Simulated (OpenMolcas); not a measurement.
# A workflow on GaBr (SMILES [Ga][Br])

Wanted: a single-point energy (HF/ANO-RCC-VDZP), then the energy (CASSCF(2,2)/ANO-RCC-VDZP), then a single-point energy (CASPT2(2,2)/ANO-RCC-VDZP) of GaBr. 

The results are computed with OpenMolcas 26.06.

## 1. The molecule

GaBr has 2 atoms, charge 0, and is taken as a singlet. As SMILES, `[Ga][Br]`. Geometry: a GFN2-xTB relaxation, a rough one for these elements and not checked as a minimum.

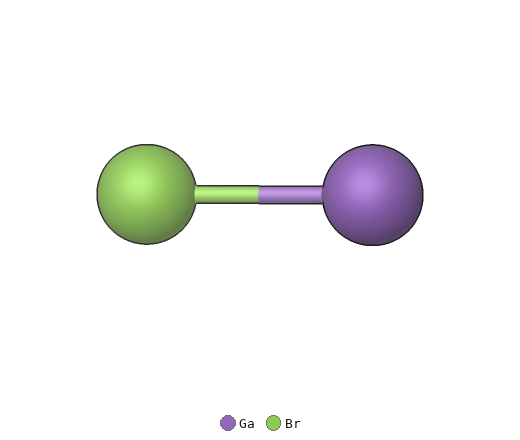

Viewed from a chosen angle; gallium purple, bromine green.

## 2. A single-point energy at HF/ANO-RCC-VDZP (DKH2) (run 1)

Input file step1.input:

```
>>> EXPORT MOLCAS_PRINT=2

&GATEWAY
  Coord
  2
  angstrom
  Ga       0.000000       0.000000       0.000000
  Br       0.000000       0.000000       2.401950
  Basis = ANO-RCC-VDZP
  Group = NoSym

&SEWARD

&SCF
  PrOrbitals = 0
```

Command:

```sh
$ export MOLCAS_MEM=1860
$ pymolcas step1.input > step1.log
```

Log:

```text
--- Start Module: gateway ---
[...]
--- Stop Module: gateway /rc=_RC_ALL_IS_WELL_ ---
--- Start Module: seward ---
[...]
      Basis functions           54
--- Stop Module: seward /rc=_RC_ALL_IS_WELL_ ---
[...]
--- Start Module: scf ---
[...]
       Convergence after  10 Iterations
[...]
::    Total SCF energy                              -4546.5439696605
[...]
      Total spin, S                                     0.0000000000
[...]
      Total electronic charge=   66.000000
      Total            charge=   -0.000000
[...]
      Dipole Moment (debye):
      Origin of the operator (angstrom)=    0.0000    0.0000    1.2821
                   X=  4.3855E-11               Y= -9.8380E-12               Z= -3.3227E+00           Total=  3.3227E+00
      Quadrupole Moment (debye*angstrom):
[...]
--- Stop Module: scf /rc=_RC_ALL_IS_WELL_ ---
[...]
```

It took 4.2 s on 1 thread of Arm Neoverse V2, shared host; peak memory 0.39 GiB.

## 3. A single-point energy at CASSCF(2,2)/ANO-RCC-VDZP (DKH2) (run 2)

Input file step2.inp:

```
&GATEWAY
 Coord
 2
 angstrom
 Ga       0.000000       0.000000       0.000000
 Br       0.000000       0.000000       2.401950
 Basis=ANO-RCC-VDZP
 Group=NoSym

&SEWARD

&RASSCF
 FileOrb=$CurrDir/step1.ScfOrb
 Spin=1
 Nactel=2 0 0
 Inactive=32
 Ras2=2
 OrbListing=Nothing
 OrbAppear=Compact
```

Command:

```sh
$ export MOLCAS_MEM=1860
$ pymolcas step2.inp > step2.log
```

Log:

```text
--- Start Module: gateway ---
[...]
--- Stop Module: gateway /rc=_RC_ALL_IS_WELL_ ---
--- Start Module: seward ---
[...]
      Basis functions           54
--- Stop Module: seward /rc=_RC_ALL_IS_WELL_ ---
[...]
--- Start Module: rasscf ---
[...]
      Number of active orbitals                  2
[...]
      Spin quantum number                      0.0
[...]
      Active orbitals                            2
[...]
      Number of CSFs                             3
[...]
      Number of root(s) required                 1
[...]
      Convergence after 11 iterations
[...]
      printout of CI-coefficients larger than  0.05 for root  1
      energy=   -4546.556573
      conf/sym  11     Coeff  Weight
             1  20   0.98935 0.97881
             3  02  -0.14557 0.02119
      Natural orbitals and occupation numbers for root  1
      sym 1:   1.957620   0.042380
      ************************************************************************************************************************
      *                                                    Final results                                                     *
[...]
::    RASSCF root number  1 Total energy:  -4546.55657345
[...]
      Total electronic charge=   66.000000
      Total            charge=   -0.000000
[...]
      Dipole Moment (debye):
      Origin of the operator (angstrom)=    0.0000    0.0000    1.2821
                   X=  4.1792E-11               Y= -2.0374E-11               Z= -3.5262E+00           Total=  3.5262E+00
      Quadrupole Moment (debye*angstrom):
[...]
--- Stop Module: rasscf /rc=_RC_ALL_IS_WELL_ ---
[...]
```

Wall time 4.5 s (1 thread of Arm Neoverse V2, shared host); peak memory 0.39 GiB.

## 4. A single-point energy at CASPT2(2,2)/ANO-RCC-VDZP (DKH2, ipea shift 0.25 Eh, pt2 variant SS) (run 3)

Input file step3.inp:

```
* BrGa CASPT2
>>> EXPORT MOLCAS_PRINT=2
&GATEWAY
Coord
2
angstrom
Ga       0.000000       0.000000       0.000000
Br       0.000000       0.000000       2.401950
Basis=ANO-RCC-VDZP
Group=NoSym
&SEWARD
&RASSCF
FileOrb=$CurrDir/step2.RasOrb
Spin=1
Nactel=2 0 0
Inactive=32
Ras2=2
OrbListing=Nothing
OrbAppear=Compact
&CASPT2
Imaginary=0.2
```

Command:

```sh
$ export MOLCAS_MEM=1860
$ pymolcas step3.inp > step3.log
```

Log:

```text
--- Start Module: gateway ---
[...]
--- Stop Module: gateway /rc=_RC_ALL_IS_WELL_ ---
[...]
      Basis functions           54
[...]
--- Start Module: rasscf ---
[...]
      Number of active orbitals                  2
[...]
      Spin quantum number                      0.0
[...]
      Active orbitals                            2
[...]
      Number of CSFs                             3
[...]
      Number of root(s) required                 1
[...]
      Convergence after  4 iterations
[...]
      printout of CI-coefficients larger than  0.05 for root  1
      energy=   -4546.556573
      conf/sym  11     Coeff  Weight
             1  20   0.98935 0.97881
             3  02  -0.14557 0.02119
      Natural orbitals and occupation numbers for root  1
      sym 1:   1.957620   0.042380
      ************************************************************************************************************************
      *                                                    Final results                                                     *
[...]
::    RASSCF root number  1 Total energy:  -4546.55657345
[...]
      Total electronic charge=   66.000000
      Total            charge=   -0.000000
[...]
      Dipole Moment (debye):
      Origin of the operator (angstrom)=    0.0000    0.0000    1.2821
                   X=  4.1839E-11               Y= -2.7204E-11               Z= -3.5262E+00           Total=  3.5262E+00
      Quadrupole Moment (debye*angstrom):
[...]
--- Stop Module: rasscf /rc=_RC_ALL_IS_WELL_ ---
--- Start Module: caspt2 ---
[...]
      E2 (Variational):          -0.1423350168
      Total energy:           -4546.6989084626
[...]
      Reference weight:           0.93338
[...]
::    CASPT2 Root  1     Total energy:  -4546.69890846
[...]
--- Stop Module: caspt2 /rc=_RC_ALL_IS_WELL_ ---
[...]
```

It took 4.5 s on 1 thread of Arm Neoverse V2, shared host; peak memory 0.39 GiB.

## 5. What came out

| quantity | value |
| --- | --- |
| run 1, HF/ANO-RCC-VDZP: total energy | -4546.54397 Eh |
| run 1, HF/ANO-RCC-VDZP: dipole moment | 3.32 D |
| run 1, HF/ANO-RCC-VDZP: HOMO energy | -9.50 eV |
| run 1, HF/ANO-RCC-VDZP: LUMO energy | 0.88 eV |
| run 1, HF/ANO-RCC-VDZP: HOMO–LUMO gap | 10.37 eV |
| run 2, CASSCF(2,2)/ANO-RCC-VDZP: total energy | -4546.55657 Eh |
| run 2, CASSCF(2,2)/ANO-RCC-VDZP: dipole moment (CASSCF density) | 3.53 D |
| run 3, CASPT2(2,2)/ANO-RCC-VDZP: total energy | -4546.69891 Eh |
| run 3, CASPT2(2,2)/ANO-RCC-VDZP: dipole moment (CASSCF density) | 3.53 D |
